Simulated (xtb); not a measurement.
# Single-point calculation, with input and output: Si₂H₅SOF

System: Si₂H₅SOF.
Method: GFN1-xTB (xtb 6.7.1).

The run did not end well. The geometry comes from this level: GFN2-xTB.

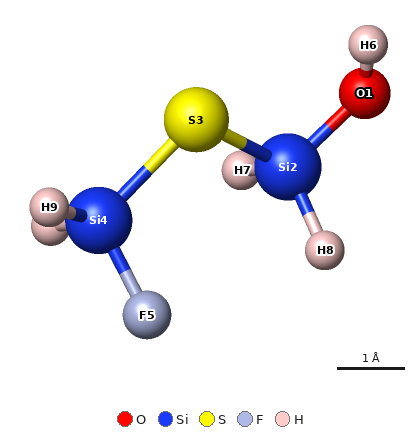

The structure (ball-and-stick view, seen at a tilt; atoms are numbered from 1 in the order of the input). Bond lengths as drawn: F–Si 1.61 Å, H–O 0.95 Å, H–Si 1.44 to 1.45 Å, O–Si 1.61 Å and S–Si 2.12 to 2.17 Å.

## Input file (mol.coord)
```
$coord
     -4.285388624598      1.964445895593     -2.348702805775  o
     -2.175584995498     -0.026645138357     -1.408885312215  si
      0.447109201086      2.100336101215      0.910186587926  s
      3.104631050148     -0.682021055639      2.045174995637  si
      4.015082199731     -2.235640491739     -0.407122596289  f
     -4.130261007027      3.735610603160     -2.044645872323  h
     -3.402244017515     -1.897587385304      0.185552208177  h
     -0.808783884079     -1.041106813840     -3.560905422939  h
      5.278212935953      0.669019739901      2.988280612654  h
      1.957208244536     -2.586373660469      3.641067605145  h
$end
```

## File xcontrol
```
$scc
   maxiterations=5
$end
```

Hardware: 1 thread of Intel Xeon @ 2.70GHz, 189 GiB of memory available, shared host.

Command:
```bash
xtb mol.coord --sp -c 0 --gfn 1 -I xcontrol > xtb.out
```

## Output
```
* xtb version 6.7.1
   ID    Z sym.   atoms
    1    8 o      1
    2   14 si     2, 4
    3   16 s      3
    4    9 f      5
    5    1 h      6-10

           -------------------------------------------------
          |                Calculation Setup                |
           -------------------------------------------------

          program call               : xtb mol.coord --sp -c 0 --gfn 1 -I xcontrol
          coordinate file            : mol.coord
          omp threads                :                     1

           -------------------------------------------------
          |                 G F N 1 - x T B                 |
           -------------------------------------------------

      * Hamiltonian:
        H0-scaling (s, p, d)           1.850000    2.250000    2.000000
        zeta-weighting                 0.000000
      * Dispersion:
        s8                             2.400000
        a1                             0.630000
        a2                             5.000000
        s9                             0.000000
      * Repulsion:
        kExp                           1.500000
        rExp                           1.000000
      * Coulomb:
        alpha                          2.000000
        third order                    atomic
        anisotropic                    false
      * Halogen bond correction:
        rad-scale                      1.300000
        damping                        0.440000

          ...................................................
          :                      SETUP                      :
          :.................................................:
          :  # basis functions                  48          :
          :  # atomic orbitals                  45          :
          :  # shells                           23          :
          :  # electrons                        32          :
          :  # halogen bonds                     0          :
          :  max. iterations                     5          :
          :  Hamiltonian                  GFN1-xTB          :
          :  restarted?                      false          :
          :  GBSA solvation                  false          :
          :  PC potential                    false          :
          :  electronic temp.          300.0000000     K    :
          :  accuracy                    1.0000000          :
          :  -> integral cutoff          0.2500000E+02      :
          :  -> integral neglect         0.1000000E-07      :
          :  -> SCF convergence          0.1000000E-05 Eh   :
          :  -> wf. convergence          0.2000000E-04 e    :
          :  Broyden damping             0.4000000          :
          :  net charge                          0          :
          :  unpaired electrons                  0          :
          ...................................................

 iter      E             dE          RMSdq      gap      omega  full diag
   1    -20.3037507 -0.203038E+02  0.663E+00    6.46       0.0  T
   2    -20.3173058 -0.135551E-01  0.374E+00    6.46       1.0  T
   3    -20.3165903  0.715492E-03  0.639E-01    6.12       1.0  T
   4    -20.3195954 -0.300511E-02  0.250E-01    6.34       1.0  T
   5    -20.3197959 -0.200423E-03  0.521E-02    6.31       1.0  T

   *** convergence criteria cannot be satisfied within 5 iterations ***

         #    Occupation            Energy/Eh            Energy/eV
      -------------------------------------------------------------
         1        2.0000           -0.8361761             -22.7535
       ...           ...                  ...                  ...
        10        2.0000           -0.5216562             -14.1950
        11        2.0000           -0.5198446             -14.1457
        12        2.0000           -0.4627381             -12.5917
        13        2.0000           -0.4491110             -12.2209
        14        2.0000           -0.4435547             -12.0697
        15        2.0000           -0.4271241             -11.6226
        16        2.0000           -0.4141811             -11.2704 (HOMO)
        17                         -0.1822171              -4.9584 (LUMO)
        18                         -0.1682601              -4.5786
        19                         -0.1611931              -4.3863
        20                         -0.1481830              -4.0323
        21                         -0.1112069              -3.0261
       ...                                ...                  ...
        45                          1.5970418              43.4577
      -------------------------------------------------------------
                  HL-Gap            0.2319640 Eh            6.3121 eV
             Fermi-level           -0.2981991 Eh           -8.1144 eV

 SCC (total)                   0 d,  0 h,  0 min,  0.021 sec
 SCC setup                      ...        0 min,  0.000 sec (  0.721%)
 Dispersion                     ...        0 min,  0.000 sec (  0.474%)
 classical contributions        ...        0 min,  0.000 sec (  0.123%)
 integral evaluation            ...        0 min,  0.006 sec ( 30.981%)
 iterations                     ...        0 min,  0.004 sec ( 18.898%)
 molecular gradient             ...        0 min,  0.010 sec ( 46.981%)
 printout                       ...        0 min,  0.000 sec (  1.725%)

########################################################################
[ERROR] Program stopped due to fatal error
-3- Single point calculation terminated
-2- xtb_calculator_singlepoint: Electronic structure method terminated
-1- scf: Self consistent charge iterator did not converge
########################################################################
```

## Standard error
```
ERROR STOP
Error termination. Backtrace:
abnormal termination of xtb
```

## What the run reported

| quantity | value |
| --- | --- |
| outcome | not converged |
| electrons treated | 32 |
| basis functions | 48 |
| HOMO | −11.27 eV |
| LUMO | −4.96 eV |
| peak memory | 0.073 GiB |

Settings chosen away from the usual ones: method = gfn1-xtb; task = energy; x = {"max_iter": 5}. The run did not converge. Its last values are not results.

Run time: the xtb run behind this (10 atoms in its input) lasted 0.13 s of wall time on one thread of Intel Xeon at 2.7 GHz. The machine was shared with other jobs.
